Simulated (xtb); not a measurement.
# ZrNH2ClF2 (SMILES [NH2][Zr]([F])([F])[Cl]): GFN1-xTB

Aim: the energy change on altering one bond length of ZrNH2ClF2 at GFN1-xTB, from 2 runs. 

Program for the calculation: xtb 6.7.1.

3 further runs of the same task are left out: 3 set aside as unsound or not needed.

**1. The system as given**

ZrNH2ClF2: 7 atoms, total charge 0, spin state singlet. SMILES: `[NH2][Zr]([F])([F])[Cl]`. The shape comes from GFN2-xTB, which is rough for such elements, and wasn't checked as a minimum. This is one conformer, not always the lowest.

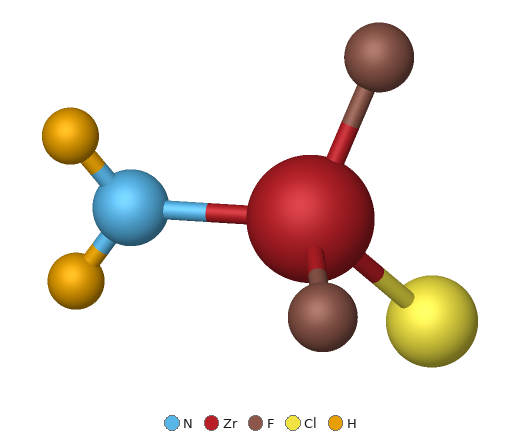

The structure, seen from a chosen angle (nitrogen blue, zirconium red, fluorine brown, chlorine yellow, hydrogen amber).

**2. Energy and gradient at GFN1-xTB**

detailed.inp reads:

```
$chrg 0
$spin 0
$end
```

input.xyz reads:

```xyz
7

N      1.23427000     0.14051000     0.29348000
Zr    -0.68422000    -0.16759000    -0.15848000
F     -1.78323000     0.27921000     1.27013000
F     -0.94781000    -1.91492000    -0.74038000
Cl    -1.33864000     1.20700000    -1.83681000
H      1.84099000    -0.58810000     0.68542000
H      1.67863000     1.04389000     0.48664000
```

Command:

```sh
$ xtb input.xyz -I detailed.inp --grad --json --gfn1 --parallel 1 > run.log
```

The program printed (excerpt; [...] marks lines left out):

```text
* xtb version 6.7.1
[...]
[WARNING] Please study the warnings concerning your input carefully
-1- prog_main_parseArguments: The use of '--gfn1' is discouraged, please use '--gfn 1' next time
########################################################################
[...]
          :  # basis functions                  36          :
[...]
          :  # electrons                        32          :
[...]
          :  Hamiltonian                  GFN1-xTB          :
[...]
          :  net charge                          0          :
          :  unpaired electrons                  0          :
[...]
   *** convergence criteria satisfied after 14 iterations ***
[...]
         ::                     SUMMARY                     ::
         :::::::::::::::::::::::::::::::::::::::::::::::::::::
         :: total energy             -20.433345217170 Eh    ::
         :: gradient norm              0.030196351920 Eh/a0 ::
         :: HOMO-LUMO gap              2.360812617344 eV    ::
         ::.................................................::
         :: SCC energy               -20.513164675082 Eh    ::
         :: -> electrostatic           0.134593124301 Eh    ::
         :: repulsion energy           0.081956806357 Eh    ::
         :: dispersion energy         -0.002137348445 Eh    ::
         :: halogen bond corr.         0.000000000000 Eh    ::
         :: add. restraining           0.000000000000 Eh    ::
         :: total charge              -0.000000000000 e     ::
         :::::::::::::::::::::::::::::::::::::::::::::::::::::
[...]
        16        2.0000           -0.4234858             -11.5236 (HOMO)
        17                         -0.3367275              -9.1628 (LUMO)
[...]
     #   Z sym  total        # sym  WBO       # sym  WBO       # sym  WBO
 ---------------------------------------------------------------------------
     1   7 N    3.047 --     2 Zr   1.238     7 H    0.877     6 H    0.875
     2  40 Zr   4.370 --     1 N    1.238     5 Cl   1.100     4 F    0.967
                             3 F    0.951
     3   9 F    1.019 --     2 Zr   0.951
     4   9 F    1.026 --     2 Zr   0.967
     5  17 Cl   1.169 --     2 Zr   1.100
     6   1 H    0.942 --     1 N    0.875
     7   1 H    0.943 --     1 N    0.877
 ---------------------------------------------------------------------------
[...]
          | TOTAL ENERGY              -20.433345217170 Eh   |
          | GRADIENT NORM               0.030196351920 Eh/α |
          | HOMO-LUMO GAP               2.360812617344 eV   |
           -------------------------------------------------
[...]
```

Standard error:

```text
normal termination of xtb
```

Wall time 0.048 s (1 thread of Intel Xeon Platinum 8259CL at 2.50GHz (Skylake/Cascade Lake), shared host).

**3. The distorted shape**

input.xyz reads:

```xyz
7
ClF2H2NZr
N      1.43058400    -0.27184100     0.79694800
Zr    -0.48790600    -0.57994100     0.34498800
F     -1.58691600    -0.13314100     1.77359800
F     -0.75149600    -2.32727100    -0.23691200
Cl    -1.33864000     1.20700000    -1.83681000
H      2.03730400    -1.00045100     1.18888800
H      1.87494400     0.63153900     0.99010800
```

Command:

```sh
$ xtb input.xyz --grad --gfn1 --json -P 1 > xtb.out
```

The program printed (excerpt; [...] marks lines left out):

```text
* xtb version 6.7.1
[...]
          :  # basis functions                  36          :
[...]
          :  # electrons                        32          :
[...]
          :  Hamiltonian                  GFN1-xTB          :
[...]
          :  net charge                          0          :
          :  unpaired electrons                  0          :
[...]
   *** convergence criteria satisfied after 13 iterations ***
[...]
         ::                     SUMMARY                     ::
         :::::::::::::::::::::::::::::::::::::::::::::::::::::
         :: total energy             -20.387323774550 Eh    ::
         :: gradient norm              0.070898619678 Eh/a0 ::
         :: HOMO-LUMO gap              2.065559532213 eV    ::
         ::.................................................::
         :: SCC energy               -20.450080849154 Eh    ::
         :: -> electrostatic           0.146644894166 Eh    ::
         :: repulsion energy           0.064753114687 Eh    ::
         :: dispersion energy         -0.001996040083 Eh    ::
         :: halogen bond corr.         0.000000000000 Eh    ::
         :: add. restraining           0.000000000000 Eh    ::
         :: total charge               0.000000000000 e     ::
         :::::::::::::::::::::::::::::::::::::::::::::::::::::
[...]
        16        2.0000           -0.4454352             -12.1209 (HOMO)
        17                         -0.3695272             -10.0553 (LUMO)
[...]
     #   Z sym  total        # sym  WBO       # sym  WBO       # sym  WBO
 ---------------------------------------------------------------------------
     1   7 N    3.089 --     2 Zr   1.298     6 H    0.872     7 H    0.868
     2  40 Zr   4.213 --     1 N    1.298     4 F    1.008     3 F    0.993
                             5 Cl   0.796
     3   9 F    1.054 --     2 Zr   0.993
     4   9 F    1.061 --     2 Zr   1.008
     5  17 Cl   0.838 --     2 Zr   0.796
     6   1 H    0.939 --     1 N    0.872
     7   1 H    0.937 --     1 N    0.868
 ---------------------------------------------------------------------------
[...]
          | TOTAL ENERGY              -20.387323774550 Eh   |
          | GRADIENT NORM               0.070898619678 Eh/α |
          | HOMO-LUMO GAP               2.065559532213 eV   |
           -------------------------------------------------
[...]
```

Standard error:

```text
normal termination of xtb
```

Run time: 0.047 s. Hardware: 1 thread of Intel Xeon Platinum 8259CL at 2.50GHz (Skylake/Cascade Lake), shared host.

**4. What came out**

At GFN1-xTB:

```
                                                           quantity         value
                                          first shape: total energy  -20.43335 Eh
                                         first shape: dipole moment        4.59 D
                                           first shape: HOMO energy     -11.52 eV
                                           first shape: LUMO energy      -9.16 eV
                                         first shape: HOMO–LUMO gap       2.36 eV
                                     first shape: dispersion energy  -5.61 kJ/mol
                              first shape: largest force on an atom    0.901 eV/Å
                                      distorted shape: total energy  -20.38732 Eh
                                     distorted shape: dipole moment        7.39 D
                                       distorted shape: HOMO energy     -12.12 eV
                                       distorted shape: LUMO energy     -10.06 eV
                                     distorted shape: HOMO–LUMO gap       2.07 eV
                                 distorted shape: dispersion energy  -5.24 kJ/mol
                          distorted shape: largest force on an atom    2.610 eV/Å
energy change with the Zr2–Cl5 bond stretched from 2.266 to 2.946 Å      1.252 eV
```

What this shows: With the Zr2–Cl5 bond stretched from 2.266 to 2.946 Å the energy rises by 1.25 eV (29 kcal/mol). The first shape isn't relaxed at this level, so the change isn't measured from a minimum. The largest force (first shape) is 0.90 eV/Å: the shape isn't a stationary point for this species at this level. Mulliken charges (first shape) run from -0.64 on N1 to +1.38 on Zr2. Mulliken charges (distorted shape) run from -0.62 on N1 to +1.47 on Zr2.
